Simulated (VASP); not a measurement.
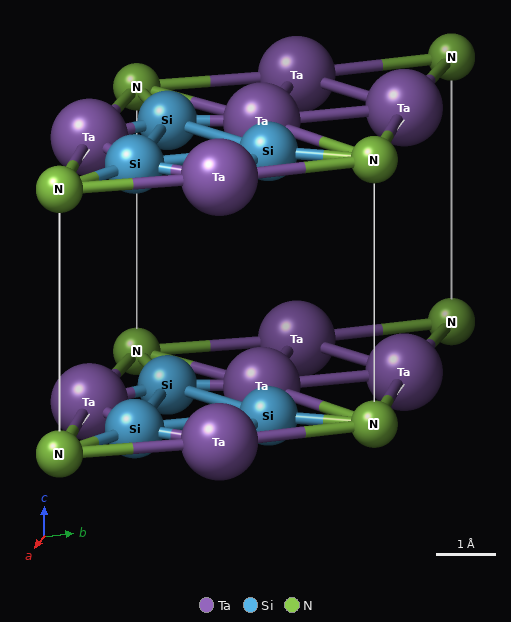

The starting structure (ball-and-stick view of the cell of the calculation, seen slightly off an axis). Near neighbours in the crystal (not all of them lie inside the picture): Ta has 2 N at 2.80 Å, 2 Si at 1.61 Å and 2 Ta at 2.53 Å; Si has 1 N at 1.86 Å, 2 Si at 2.38 Å and 2 Ta at 1.61 Å; N has 3 Si at 1.86 Å and 6 Ta at 2.80 Å.

Geometry relaxation of Ta₃Si₃N (part 1 of 8)

- system: Ta₃Si₃N (7 atoms in the cell)
- method: Kohn-Sham DFT of a periodic cell, PBE, VASP PAW PBE potentials, recommended, no spin polarisation (VASP 6.6.1)

The structure was built on a prototype by a generator; it need not be a known phase. The run did not end well.

**OSZICAR**
```
N       E                     dE             d eps       ncg     rms          rms(c)
DAV:   1     0.539684862212E+03    0.53968E+03   -0.27479E+04   376   0.158E+03
DAV:   2     0.409862014262E+02   -0.49870E+03   -0.48578E+03   434   0.424E+02
DAV:   3     0.127952732097E+02   -0.28191E+02   -0.27259E+02   490   0.915E+01
DAV:   4     0.116146847929E+02   -0.11806E+01   -0.11347E+01   470   0.178E+01
DAV:   5     0.115788456158E+02   -0.35839E-01   -0.35732E-01   496   0.300E+00    0.353E+01
RMM:   6     0.220072719029E+02    0.10428E+02   -0.20572E+01   391   0.204E+01    0.211E+01
RMM:   7     0.223322790785E+02    0.32501E+00   -0.11847E+01   407   0.136E+01    0.119E+01
RMM:   8     0.227960519113E+02    0.46377E+00   -0.26975E+00   422   0.728E+00    0.552E+00
RMM:   9     0.228341426434E+02    0.38091E-01   -0.90074E-01   399   0.459E+00    0.105E+00
RMM:  10     0.228414892381E+02    0.73466E-02   -0.13226E-01   423   0.165E+00    0.345E-01
RMM:  11     0.228369851194E+02   -0.45041E-02   -0.61928E-02   437   0.937E-01    0.251E-01
RMM:  12     0.228369402020E+02   -0.44917E-04   -0.13156E-02   431   0.442E-01    0.119E-01
RMM:  13     0.228363096156E+02   -0.63059E-03   -0.54150E-03   399   0.237E-01    0.530E-02
RMM:  14     0.228361177264E+02   -0.19189E-03   -0.20243E-03   347   0.127E-01    0.314E-02
RMM:  15     0.228360403213E+02   -0.77405E-04   -0.83015E-04   252   0.661E-02
   1 F= 0.22836040E+02 E0= 0.22867014E+02  d E =0.228360E+02
       N       E                     dE             d eps       ncg     rms          rms(c)
DAV:   1    -0.104051325241E+04   -0.10633E+04   -0.11126E+04   658   0.294E+02    0.107E+02
RMM:   2    -0.108963384445E+03    0.93155E+03   -0.13254E+03   490   0.169E+02    0.591E+01
RMM:   3     0.469828784825E+03    0.57879E+03   -0.21890E+02   512   0.133E+02    0.202E+01
RMM:   4     0.518634489807E+03    0.48806E+02   -0.94650E+01   522   0.796E+01    0.199E+01
RMM:   5     0.572406573504E+03    0.53772E+02   -0.57521E+01   513   0.644E+01    0.592E+00
RMM:   6     0.594229580099E+03    0.21823E+02   -0.61470E+01   510   0.626E+01    0.916E+00
RMM:   7     0.596748804818E+03    0.25192E+01   -0.50106E+01   539   0.553E+01    0.478E+00
RMM:   8     0.600313233508E+03    0.35644E+01   -0.33587E+01   507   0.528E+01    0.434E+00
RMM:   9     0.600188977807E+03   -0.12426E+00   -0.93075E+00   534   0.466E+01    0.305E+00
RMM:  10     0.602007648934E+03    0.18187E+01    0.81133E+00   502   0.425E+01    0.384E+00
RMM:  11     0.603158416098E+03    0.11508E+01    0.79434E+00   500   0.389E+01    0.248E+00
RMM:  12     0.605549226671E+03    0.23908E+01    0.17379E+01   502   0.370E+01    0.226E+00
RMM:  13     0.605963213691E+03    0.41399E+00    0.22702E+00   513   0.349E+01    0.844E-01
RMM:  14     0.606192698914E+03    0.22949E+00    0.20490E+00   531   0.332E+01    0.245E+00
RMM:  15     0.606114061760E+03   -0.78637E-01   -0.21276E+00   501   0.321E+01    0.110E+00
RMM:  16     0.605668056383E+03   -0.44601E+00   -0.44307E+00   550   0.300E+01    0.177E+00
RMM:  17     0.605072508951E+03   -0.59555E+00   -0.54932E+00   534   0.288E+01    0.293E+00
RMM:  18     0.604670187460E+03   -0.40232E+00   -0.46039E+00   497   0.278E+01    0.302E+00
RMM:  19     0.604255118385E+03   -0.41507E+00   -0.47484E+00   500   0.270E+01    0.319E+00
RMM:  20     0.604131928196E+03   -0.12319E+00   -0.16094E+00   494   0.261E+01    0.359E+00
RMM:  21     0.603840505920E+03   -0.29142E+00   -0.21956E+00   496   0.255E+01    0.465E+00
RMM:  22     0.603985036876E+03    0.14453E+00    0.87188E-01   437   0.248E+01    0.499E+00
RMM:  23     0.604026654260E+03    0.41617E-01    0.12942E-03   481   0.242E+01    0.540E+00
RMM:  24     0.604001503698E+03   -0.25151E-01    0.23472E-01   499   0.237E+01    0.614E+00
RMM:  25     0.603705691920E+03   -0.29581E+00   -0.36908E-01   496   0.233E+01    0.734E+00
RMM:  26     0.603454102086E+03   -0.25159E+00   -0.13233E+00   462   0.229E+01    0.813E+00
RMM:  27     0.603561786261E+03    0.10768E+00   -0.69928E-01   495   0.224E+01    0.816E+00
RMM:  28     0.604223668907E+03    0.66188E+00   -0.95795E-02   570   0.219E+01    0.700E+00
RMM:  29     0.604445169956E+03    0.22150E+00    0.10906E-01   498   0.213E+01    0.684E+00
RMM:  30     0.604362499797E+03   -0.82670E-01   -0.41442E-01   441   0.208E+01    0.738E+00
RMM:  31     0.604264682847E+03   -0.97817E-01   -0.90257E-01   420   0.205E+01    0.779E+00
RMM:  32     0.604112862545E+03   -0.15182E+00   -0.12455E+00   417   0.201E+01    0.824E+00
RMM:  33     0.603974772446E+03   -0.13809E+00   -0.16087E+00   417   0.198E+01    0.855E+00
RMM:  34     0.603930497421E+03   -0.44275E-01   -0.14218E+00   418   0.195E+01    0.871E+00
RMM:  35     0.603892583463E+03   -0.37914E-01   -0.15054E+00   455   0.192E+01    0.881E+00
RMM:  36     0.603916399990E+03    0.23817E-01   -0.12420E+00   451   0.189E+01    0.887E+00
RMM:  37     0.604025083289E+03    0.10868E+00   -0.10535E+00   489   0.186E+01    0.882E+00
RMM:  38     0.605164008972E+03    0.11389E+01   -0.67497E-01   642   0.189E+01    0.654E+00
RMM:  39     0.605548533578E+03    0.38452E+00   -0.68242E-01   616   0.184E+01    0.537E+00
RMM:  40     0.605720492953E+03    0.17196E+00    0.11637E+00   432   0.178E+01    0.549E+00
RMM:  41     0.605789604034E+03    0.69111E-01    0.72354E-01   420   0.174E+01    0.575E+00
RMM:  42     0.605926390977E+03    0.13679E+00    0.26837E-01   492   0.173E+01    0.561E+00
RMM:  43     0.605941165298E+03    0.14774E-01    0.81355E-01   420   0.169E+01    0.603E+00
RMM:  44     0.605899723147E+03   -0.41442E-01    0.14458E-01   441   0.167E+01    0.641E+00
RMM:  45     0.605845913622E+03   -0.53810E-01   -0.21249E-01   418   0.164E+01    0.667E+00
RMM:  46     0.605730957871E+03   -0.11496E+00   -0.49431E-01   418   0.162E+01    0.703E+00
RMM:  47     0.605722142406E+03   -0.88155E-02   -0.60865E-01   418   0.160E+01    0.709E+00
RMM:  48     0.605751348976E+03    0.29207E-01   -0.55053E-01   450   0.159E+01    0.710E+00
RMM:  49     0.605698682712E+03   -0.52666E-01   -0.60692E-01   418   0.156E+01    0.723E+00
RMM:  50     0.605667636311E+03   -0.31046E-01   -0.74567E-01   418   0.155E+01    0.733E+00
RMM:  51     0.605876841486E+03    0.20921E+00   -0.73262E-02   497   0.155E+01    0.694E+00
RMM:  52     0.605899468715E+03    0.22627E-01   -0.33176E-01   438   0.152E+01    0.693E+00
RMM:  53     0.606023989306E+03    0.12452E+00   -0.20889E-01   478   0.151E+01    0.665E+00
RMM:  54     0.606037583483E+03    0.13594E-01   -0.36896E-01   420   0.149E+01    0.657E+00
RMM:  55     0.606040382922E+03    0.27994E-02   -0.41667E-01   420   0.148E+01    0.658E+00
RMM:  56     0.605936128622E+03   -0.10425E+00   -0.59350E-01   418   0.146E+01    0.680E+00
RMM:  57     0.605535283741E+03   -0.40084E+00   -0.16140E+00   497   0.145E+01    0.750E+00
RMM:  58     0.605434202792E+03   -0.10108E+00   -0.11352E+00   420   0.142E+01    0.768E+00
RMM:  59     0.605299801407E+03   -0.13440E+00   -0.12245E+00   417   0.141E+01    0.787E+00
RMM:  60     0.605172330612E+03   -0.12747E+00   -0.12502E+00   411   0.140E+01
   2 F= 0.60517233E+03 E0= 0.60517233E+03  d E =0.582336E+03
       N       E                     dE             d eps       ncg     rms          rms(c)
DAV:   1    -0.314066701686E+03   -0.91937E+03   -0.85457E+03   528   0.182E+01    0.439E+01
RMM:   2    -0.180287501272E+03    0.13378E+03   -0.54835E+02   496   0.788E+01    0.363E+01
RMM:   3    -0.707652330152E+02    0.10952E+03   -0.22841E+02   472   0.406E+01    0.992E+01
RMM:   4    -0.847638088177E+02   -0.13999E+02   -0.86151E+01   490   0.201E+01    0.585E+01
RMM:   5    -0.386247364576E+02    0.46139E+02   -0.68179E+01   429   0.290E+01    0.243E+01
RMM:   6     0.193682191611E+02    0.57993E+02   -0.22503E+02   508   0.451E+01    0.396E+01
RMM:   7     0.146253485398E+02   -0.47429E+01   -0.63518E+01   512   0.182E+01    0.439E+01
RMM:   8     0.149262242439E+02    0.30088E+00   -0.42408E+01   490   0.159E+01    0.342E+01
RMM:   9     0.256692490894E+02    0.10743E+02   -0.31311E+01   506   0.156E+01    0.138E+01
RMM:  10     0.272035616769E+02    0.15343E+01   -0.18037E+01   493   0.992E+00    0.121E+01
RMM:  11     0.286552347473E+02    0.14517E+01   -0.11423E+01   481   0.698E+00    0.942E+00
RMM:  12     0.278545090986E+02   -0.80073E+00   -0.28334E+01   515   0.145E+01    0.109E+01
RMM:  13     0.282400621125E+02    0.38555E+00   -0.17906E+01   496   0.837E+00    0.121E+01
RMM:  14     0.289484512223E+02    0.70839E+00   -0.97371E+00   491   0.571E+00    0.982E+00
RMM:  15     0.290435339208E+02    0.95083E-01   -0.74050E+00   498   0.454E+00    0.738E+00
RMM:  16     0.282230066519E+02   -0.82053E+00   -0.55791E+00   513   0.439E+00    0.582E+00
RMM:  17     0.278974914774E+02   -0.32552E+00   -0.52293E+00   508   0.403E+00    0.286E+00
RMM:  18     0.273542983217E+02   -0.54319E+00   -0.39414E+00   491   0.345E+00    0.304E+00
RMM:  19     0.271416963508E+02   -0.21260E+00   -0.29256E+00   499   0.228E+00    0.365E+00
RMM:  20     0.268922384702E+02   -0.24946E+00   -0.24824E+00   470   0.178E+00    0.352E+00
RMM:  21     0.266292293911E+02   -0.26301E+00   -0.23830E+00   479   0.201E+00    0.508E+00
RMM:  22     0.253328885642E+02   -0.12963E+01   -0.49244E+00   522   0.256E+00    0.841E+00
RMM:  23     0.247921432373E+02   -0.54075E+00   -0.52058E+00   505   0.207E+00    0.961E+00
RMM:  24     0.246477628205E+02   -0.14438E+00   -0.31910E+00   433   0.174E+00    0.101E+01
RMM:  25     0.244248228648E+02   -0.22294E+00   -0.19920E+00   426   0.148E+00    0.105E+01
RMM:  26     0.242458134432E+02   -0.17901E+00   -0.15275E+00   436   0.134E+00    0.107E+01
RMM:  27     0.241411910820E+02   -0.10462E+00   -0.10783E+00   405   0.117E+00    0.109E+01
RMM:  28     0.248077956667E+02    0.66660E+00   -0.47491E-01   548   0.145E+00    0.103E+01
RMM:  29     0.254139098546E+02    0.60611E+00   -0.45191E-01   594   0.159E+00    0.638E+00
RMM:  30     0.254564112237E+02    0.42501E-01   -0.26748E-01   512   0.970E-01    0.571E+00
RMM:  31     0.254509118612E+02   -0.54994E-02   -0.22882E-01   503   0.845E-01    0.577E+00
RMM:  32     0.254930662110E+02    0.42154E-01   -0.27688E-01   548   0.905E-01    0.537E+00
RMM:  33     0.255391882128E+02    0.46122E-01   -0.40765E-01   520   0.800E-01    0.398E+00
RMM:  34     0.255206014473E+02   -0.18587E-01   -0.19495E-01   425   0.640E-01    0.429E+00
RMM:  35     0.255134647294E+02   -0.71367E-02   -0.23833E-01   504   0.626E-01    0.396E+00
RMM:  36     0.254762140289E+02   -0.37251E-01   -0.58017E-02   520   0.751E-01    0.487E+00
RMM:  37     0.254480737578E+02   -0.28140E-01   -0.13701E-01   416   0.474E-01    0.487E+00
RMM:  38     0.254374631280E+02   -0.10611E-01   -0.92230E-02   392   0.402E-01    0.487E+00
RMM:  39     0.253848443200E+02   -0.52619E-01   -0.88011E-02   436   0.414E-01    0.561E+00
RMM:  40     0.254076800916E+02    0.22836E-01   -0.64072E-02   418   0.407E-01    0.507E+00
RMM:  41     0.254442477411E+02    0.36568E-01   -0.82375E-02   397   0.370E-01    0.439E+00
RMM:  42     0.254459492811E+02    0.17015E-02   -0.42957E-02   369   0.322E-01    0.444E+00
RMM:  43     0.254619775651E+02    0.16028E-01   -0.49818E-02   443   0.355E-01    0.416E+00
RMM:  44     0.254374723657E+02   -0.24505E-01   -0.33428E-02   457   0.430E-01    0.466E+00
RMM:  45     0.254268252646E+02   -0.10647E-01   -0.60908E-02   383   0.306E-01    0.471E+00
RMM:  46     0.254178215075E+02   -0.90038E-02   -0.26704E-02   355   0.265E-01    0.486E+00
RMM:  47     0.254147018392E+02   -0.31197E-02   -0.16018E-02   463   0.353E-01    0.478E+00
RMM:  48     0.254103227759E+02   -0.43791E-02   -0.30045E-02   339   0.244E-01    0.478E+00
RMM:  49     0.253990027307E+02   -0.11320E-01   -0.24182E-02   358   0.263E-01    0.493E+00
RMM:  50     0.253879314689E+02   -0.11071E-01   -0.24297E-02   372   0.269E-01    0.507E+00
RMM:  51     0.254293332504E+02    0.41402E-01   -0.20477E-02   422   0.316E-01    0.440E+00
RMM:  52     0.254775235211E+02    0.48190E-01   -0.46350E-02   481   0.435E-01    0.370E+00
RMM:  53     0.255041046909E+02    0.26581E-01   -0.46441E-02   448   0.342E-01    0.356E+00
RMM:  54     0.255121962260E+02    0.80915E-02   -0.27985E-02   371   0.267E-01    0.358E+00
RMM:  55     0.255131966289E+02    0.10004E-02   -0.13394E-02   335   0.220E-01    0.359E+00
RMM:  56     0.255145024565E+02    0.13058E-02   -0.20115E-02   353   0.223E-01    0.360E+00
RMM:  57     0.255236292681E+02    0.91268E-02   -0.28322E-02   482   0.443E-01    0.357E+00
RMM:  58     0.255169890071E+02   -0.66403E-02   -0.25312E-03   378   0.253E-01    0.351E+00
RMM:  59     0.255083144273E+02   -0.86746E-02   -0.24176E-02   414   0.276E-01    0.349E+00
RMM:  60     0.254969456100E+02   -0.11369E-01   -0.66296E-03   464   0.328E-01
   3 F= 0.25496946E+02 E0= 0.25625882E+02  d E =0.266091E+01
       N       E                     dE             d eps       ncg     rms          rms(c)
DAV:   1    -0.671853403659E+03   -0.69736E+03   -0.21509E+04   418   0.110E+03    0.224E+02
RMM:   2    -0.182123013070E+03    0.48973E+03   -0.15322E+03   561   0.280E+02    0.104E+02
RMM:   3     0.604241510267E+01    0.18817E+03   -0.73469E+02   553   0.158E+02    0.496E+01
RMM:   4    -0.936526714277E+01   -0.15408E+02   -0.39505E+02   519   0.959E+01    0.331E+01
RMM:   5    -0.120798339902E+02   -0.27146E+01   -0.10283E+02   470   0.458E+01    0.158E+01
RMM:   6    -0.145680001555E+02   -0.24882E+01   -0.43979E+01   439   0.296E+01    0.580E+00
RMM:   7    -0.160496217820E+02   -0.14816E+01   -0.21615E+01   457   0.149E+01    0.318E+00
RMM:   8    -0.173428370142E+02   -0.12932E+01   -0.14313E+01   458   0.859E+00    0.215E+00
RMM:   9    -0.178106836591E+02   -0.46785E+00   -0.47134E+00   450   0.425E+00    0.137E+00
RMM:  10    -0.179271224470E+02   -0.11644E+00   -0.14987E+00   425   0.311E+00    0.927E-01
RMM:  11    -0.179292247903E+02   -0.21023E-02   -0.35656E-01   418   0.197E+00    0.256E-01
RMM:  12    -0.179486329724E+02   -0.19408E-01   -0.17092E-01   456   0.916E-01    0.372E-01
RMM:  13    -0.179994561379E+02   -0.50823E-01   -0.15475E-01   407   0.611E-01    0.163E-01
RMM:  14    -0.183034749131E+02   -0.30402E+00   -0.26518E+00   405   0.520E-01    0.229E-01
RMM:  15    -0.183674411651E+02   -0.63966E-01   -0.49751E-01   327   0.303E-01    0.250E-01
RMM:  16    -0.183709094759E+02   -0.34683E-02   -0.29519E-02   300   0.126E-01    0.232E-01
RMM:  17    -0.183713951786E+02   -0.48570E-03   -0.39247E-03   233   0.576E-02    0.231E-01
RMM:  18    -0.183718474012E+02   -0.45222E-03   -0.15171E-03   274   0.715E-02    0.252E-01
RMM:  19    -0.183714067721E+02    0.44063E-03   -0.54627E-03   507   0.276E-01    0.342E-01
RMM:  20    -0.183715870953E+02   -0.18032E-03   -0.22009E-03   401   0.156E-01    0.364E-01
RMM:  21    -0.183705366355E+02    0.10505E-02   -0.15033E-03   390   0.142E-01    0.243E-01
RMM:  22    -0.183702510521E+02    0.28558E-03   -0.61868E-04   318   0.763E-02    0.212E-01
RMM:  23    -0.183702796804E+02   -0.28628E-04   -0.12627E-04   219   0.466E-02
   4 F= -.18370280E+02 E0= -.18356778E+02  d E =-.438672E+02
       N       E                     dE             d eps       ncg     rms          rms(c)
DAV:   1    -0.180932744243E+03   -0.16256E+03   -0.80012E+03   456   0.662E+02    0.131E+02
RMM:   2     0.566358629949E+02    0.23757E+03   -0.83519E+02   470   0.158E+02    0.486E+01
RMM:   3     0.126589675389E+03    0.69954E+02   -0.26732E+01   524   0.102E+02    0.274E+01
RMM:   4     0.143704787008E+03    0.17115E+02   -0.68091E+01   523   0.680E+01    0.148E+01
RMM:   5     0.148390606882E+03    0.46858E+01   -0.16283E+01   532   0.445E+01    0.813E+00
RMM:   6     0.153059206256E+03    0.46686E+01    0.14931E+01   561   0.349E+01    0.319E+00
RMM:   7     0.156844944523E+03    0.37857E+01    0.18669E+01   595   0.326E+01    0.290E+00
RMM:   8     0.157211997943E+03    0.36705E+00    0.12969E-01   601   0.287E+01    0.238E+00
RMM:   9     0.156847556691E+03   -0.36444E+00   -0.54368E+00   609   0.259E+01    0.247E+00
RMM:  10     0.156093209007E+03   -0.75435E+00   -0.90552E+00   629   0.238E+01    0.332E+00
RMM:  11     0.155772200943E+03   -0.32101E+00   -0.30048E+00   591   0.230E+01    0.375E+00
RMM:  12     0.155592662758E+03   -0.17954E+00   -0.18389E+00   588   0.222E+01    0.449E+00
RMM:  13     0.155541003592E+03   -0.51659E-01    0.33305E-01   608   0.213E+01    0.536E+00
RMM:  14     0.155648556349E+03    0.10755E+00    0.11684E-01   631   0.204E+01    0.577E+00
RMM:  15     0.155316544811E+03   -0.33201E+00   -0.11078E+00   607   0.202E+01    0.680E+00
RMM:  16     0.155103094062E+03   -0.21345E+00   -0.43206E-01   627   0.197E+01    0.758E+00
RMM:  17     0.155032451381E+03   -0.70643E-01   -0.10243E+00   630   0.191E+01    0.821E+00
RMM:  18     0.154710334529E+03   -0.32212E+00   -0.12246E+00   610   0.187E+01    0.890E+00
RMM:  19     0.154665954043E+03   -0.44380E-01   -0.76208E-01   610   0.181E+01    0.942E+00
RMM:  20     0.154570660775E+03   -0.95293E-01   -0.10608E+00   584   0.177E+01    0.988E+00
RMM:  21     0.154237427199E+03   -0.33323E+00   -0.19975E+00   603   0.174E+01    0.105E+01
RMM:  22     0.154126627236E+03   -0.11080E+00   -0.10647E+00   613   0.170E+01    0.109E+01
RMM:  23     0.154003589863E+03   -0.12304E+00   -0.98631E-01   611   0.166E+01    0.114E+01
RMM:  24     0.153988933872E+03   -0.14656E-01   -0.64347E-01   585   0.163E+01    0.118E+01
RMM:  25     0.153841869087E+03   -0.14706E+00   -0.11792E+00   586   0.159E+01    0.121E+01
RMM:  26     0.153883740972E+03    0.41872E-01   -0.45303E-01   569   0.156E+01    0.124E+01
RMM:  27     0.154383931812E+03    0.50019E+00    0.53423E-01   592   0.153E+01    0.125E+01
RMM:  28     0.154693691985E+03    0.30976E+00    0.20613E-02   598   0.150E+01    0.126E+01
RMM:  29     0.154717687771E+03    0.23996E-01   -0.82107E-01   606   0.147E+01    0.129E+01
RMM:  30     0.155064636075E+03    0.34695E+00    0.11847E-02   591   0.144E+01    0.129E+01
RMM:  31     0.154897322106E+03   -0.16731E+00   -0.15190E+00   594   0.142E+01    0.132E+01
RMM:  32     0.154682586595E+03   -0.21474E+00   -0.16567E+00   568   0.139E+01    0.134E+01
RMM:  33     0.154526995314E+03   -0.15559E+00   -0.16804E+00   557   0.137E+01    0.136E+01
RMM:  34     0.154065486815E+03   -0.46151E+00   -0.25327E+00   582   0.136E+01    0.139E+01
RMM:  35     0.153909057122E+03   -0.15643E+00   -0.16753E+00   554   0.134E+01    0.141E+01
RMM:  36     0.153770576549E+03   -0.13848E+00   -0.14857E+00   548   0.132E+01    0.143E+01
RMM:  37     0.153611253375E+03   -0.15932E+00   -0.14557E+00   546   0.131E+01    0.144E+01
RMM:  38     0.153971347940E+03    0.36009E+00    0.45699E-02   595   0.129E+01    0.145E+01
RMM:  39     0.154533369344E+03    0.56202E+00    0.69835E-01   615   0.128E+01    0.145E+01
RMM:  40     0.155255550427E+03    0.72218E+00    0.10746E+00   619   0.126E+01    0.144E+01
RMM:  41     0.155531298068E+03    0.27575E+00    0.21104E-01   617   0.124E+01    0.144E+01
RMM:  42     0.158673632571E+03    0.31423E+01   -0.16034E+00   664   0.132E+01    0.132E+01
```

The PBE cell relaxation behind this (7 atoms in its input) lasted 12 min of wall time on 2 MPI ranks of Intel Xeon Platinum 8259CL (Skylake/Cascade Lake). The command was `mpirun -np 2 vasp_std > vasp.out`. The host was shared with other jobs.
